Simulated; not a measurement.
A series of calculations on BH$_{3}$SOF$_{2}$

**1. Relaxation**

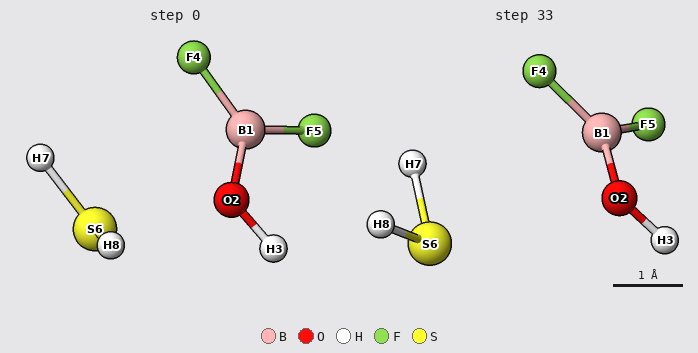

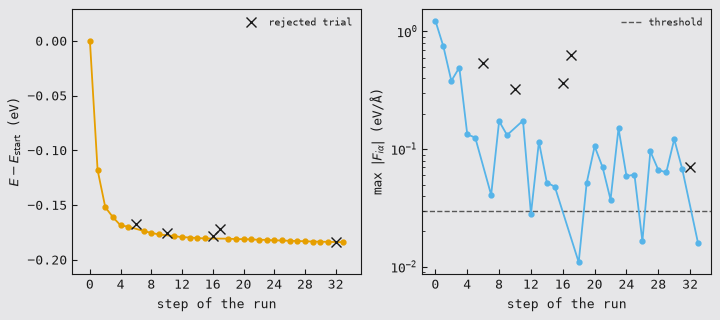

First and last geometry of a relaxation of BH3SOF2, with the history of the run. A ball-and-stick model, seen at a tilt.

The run was meant to prepare an end point of a later path (reaction) calculation, from a guessed geometry; whether the relaxed structure still is that end point isn't judged here.

All numbers below come from RHF/def2-SVP.

Input
```yaml
crystal:
  periodic: [false, false, false]
  atoms:
    - { symbol: B, position_ang: [-0.020897, -0.232696, 0.158452] }
    - { symbol: O, position_ang: [-0.306185, -0.593162, 1.447964] }
    - { symbol: H, position_ang: [-1.223424, -0.747996, 1.616562] }
    - { symbol: F, position_ang: [1.220812, -0.049531, -0.194001] }
    - { symbol: F, position_ang: [-0.961206, -0.168443, -0.751083] }
    - { symbol: S, position_ang: [-0.079947, 2.623263, 1.360334] }
    - { symbol: H, position_ang: [1.233023, 2.702503, 1.125657] }
    - { symbol: H, position_ang: [0.030123, 1.494361, 2.126815] }
basis:
  gaussian: { orbitals: def2-SVP }
hamiltonian:
  xc: hf
relax:
  f_tol: 0.03
  max_steps: 50
```

Launched with:
```bash
dft run input.yaml --threads 1 --pin off --max-ram 2048MiB --backend cpu --events-out ev --progress --plain --runs-dir out
```

Read the history and describe the run.

Answer. It converged. The energy falls by 0.184 eV in 28 accepted moves (33 points after the start). The largest force component goes from 1.2 to 0.016 eV/Å. The line search rejected the trial steps at points 6, 10, 16, 17, 32 of the run, counted from 0. The forces were under the threshold at step 12 (counted from 0), but the run went on from there. The atom that moves furthest after the best rigid fit is H8 (1.20 Å). By element the largest moves are H 1.20 Å, O 0.60 Å, F 0.42 Å, S 0.34 Å, B 0.20 Å. Among the contacts that change: B1–O2 1.369 → 1.332 Å, S6–H8 1.369 → 1.335 Å, B1–F5 1.310 → 1.315 Å, B1–F4 1.304 → 1.309 Å.

Limits of the set-up: the start holds two separate molecules, 2.2 Å apart at their closest, whose relative position is a soft coordinate and is computed without a dispersion correction; Hartree-Fock leaves out electron correlation.

**2. Relaxation**

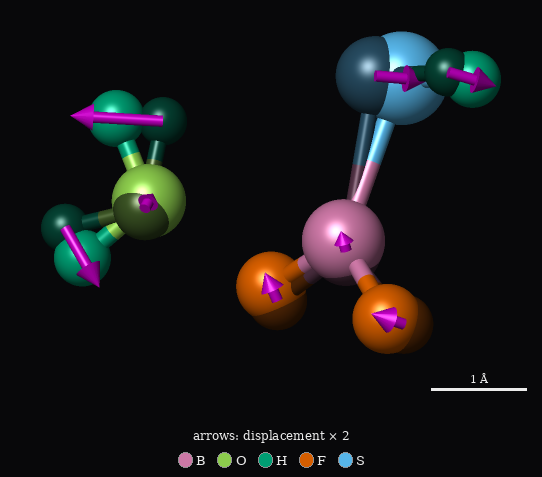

This is a relaxation of BH$_{3}$SOF$_{2}$. The starting structure is drawn faded, the final one solid; purple arrows show the displacements, magnified 2 times. The two geometries are superimposed by the best rigid fit.

Style: ball-and-stick. Shown at a tilt.

The run was meant to prepare an end point of a later path (reaction) calculation, from a guessed geometry; whether the relaxed structure still is that end point isn't judged here.

Level of theory: RHF/def2-SVP.

The input:
```yaml
crystal:
  periodic: [false, false, false]
  atoms:
    - { symbol: B, position_ang: [0.077757, 0.639357, -0.212904] }
    - { symbol: O, position_ang: [-0.226273, -0.34828, 2.181876] }
    - { symbol: H, position_ang: [-1.026352, -0.823532, 2.350548] }
    - { symbol: F, position_ang: [1.218699, 0.066322, -0.464871] }
    - { symbol: F, position_ang: [-1.030549, 0.083144, -0.619603] }
    - { symbol: S, position_ang: [-0.008233, 2.350157, 0.52513] }
    - { symbol: H, position_ang: [1.302792, 2.48258, 0.735861] }
    - { symbol: H, position_ang: [-0.415541, 0.578552, 2.394663] }
basis:
  gaussian: { orbitals: def2-SVP }
hamiltonian:
  xc: hf
relax:
  f_tol: 0.03
  max_steps: 50
```

Command:
```bash
dft run input.yaml --threads 1 --pin off --max-ram 2048MiB --backend cpu --events-out ev --progress --plain --runs-dir out
```

> Atoms of which element are displaced furthest, and by how much?

Hydrogen: up to 0.49 Å, against 0.29 Å for sulfur.

> What happened in the run?

The energy falls by 0.103 eV in 9 accepted moves (11 points after the start). Largest force component: 1.3 eV/Å at the start, 0.03 eV/Å at the end. The line search rejected the trial steps at points 2, 10 of the run, counted from 0. The atom that moves furthest after the best rigid fit is H8 (0.49 Å). By element the largest moves are H 0.49 Å, S 0.29 Å, F 0.20 Å, O 0.12 Å, B 0.11 Å. Near-neighbour distances that change, for instance: B1–S6 1.865 → 1.824 Å, O2–H8 0.970 → 0.946 Å, B1–F5 1.305 → 1.312 Å, B1–F4 1.301 → 1.308 Å.

Limits of the set-up: the start holds two separate molecules, 2.6 Å apart at their closest, whose relative position is a soft coordinate and is computed without a dispersion correction; Hartree-Fock leaves out electron correlation.

**3. Path**

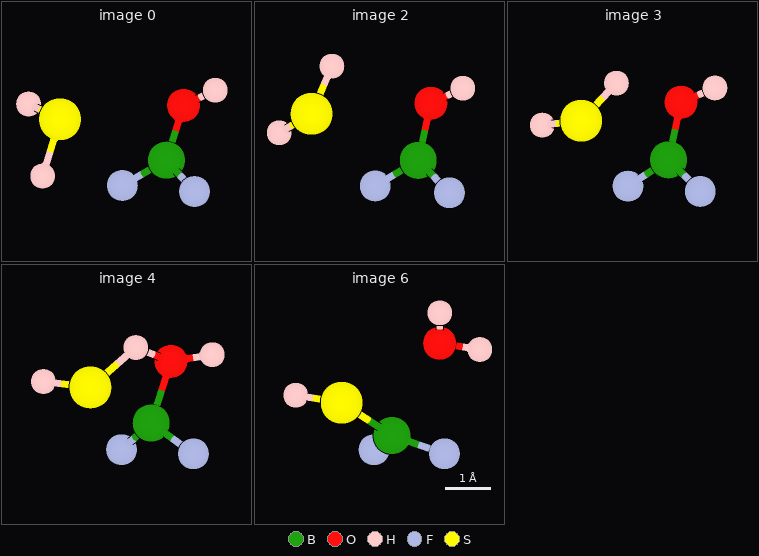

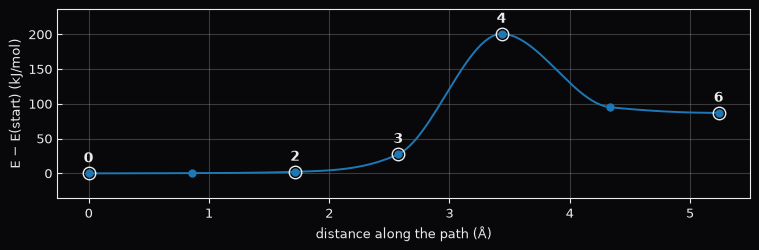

A search for the minimum-energy path of BH3SOF2, made up at the start of BHOF₂ and H₂S by the nudged elastic band. Images are numbered from 0 (start) to 6 (end). Style: ball-and-stick. Shown at a tilt.

Level of theory: RHF/def2-SVP. Settings: 5 movable images; climbing image; force threshold 0.05 eV/Å; iteration limit 60; starting path through a guess of the saddle point.

Describe the mechanism and the energy profile.

Forward barrier 200.8 kJ/mol, backward barrier 113.7 kJ/mol, with image 4 at the top; the reaction energy is +87.1 kJ/mol. Breaking: B–O (1.33 → 2.49 Å), H–S (1.33 → 3.32 Å). Forming: B–S (3.41 → 1.82 Å), H–O (3.79 → 0.95 Å). The band converged in 25 iterations. The largest component of the band force went from 110 to 0.045 eV/Å. The climbing image converged on the top of the path. Its vibrational analysis gives one imaginary mode (1764i cm⁻¹), as a transition state must have.

Limits of the set-up: the start holds two separate molecules, 3.3 Å apart at their closest, whose relative position is a soft coordinate and is computed without a dispersion correction; Hartree-Fock leaves out electron correlation.

Timing: 4 timed runs behind this needed 21 s to 2.6 min of wall time each, on one thread of Arm Neoverse V2. The hosts were shared with other jobs. The program was a development build.
